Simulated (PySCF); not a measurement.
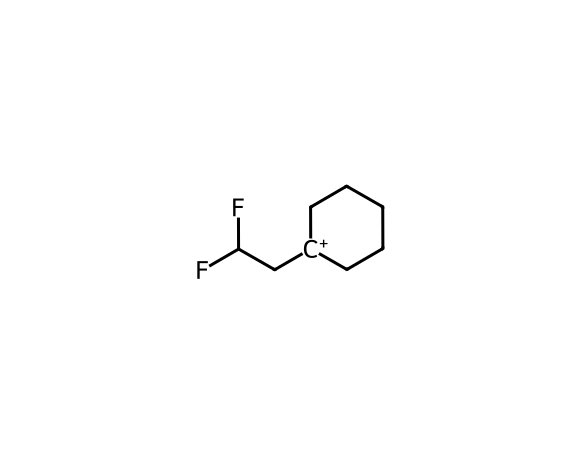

Figure drawn from computed geometries.

2D structure. The species has charge +1 and is a spin singlet.

Transcribe the drawing into SMILES.

Answer. FC(F)C[C+]1CCCCC1

What is the molecular formula?

Answer. C8H13F2, charge +1.

An optimisation with PBE0-D3(BJ)/def2-SVP gave a structure of which point group?

Answer. Cs. Other conformers may differ.

Timing: the PBE0-D3(BJ)/def2-SVP geometry optimisation behind this (23 atoms in its input) took 6 min on one thread of Intel Xeon at 2.5 GHz, with a peak memory of 0.91 GiB. The host was shared with other jobs.
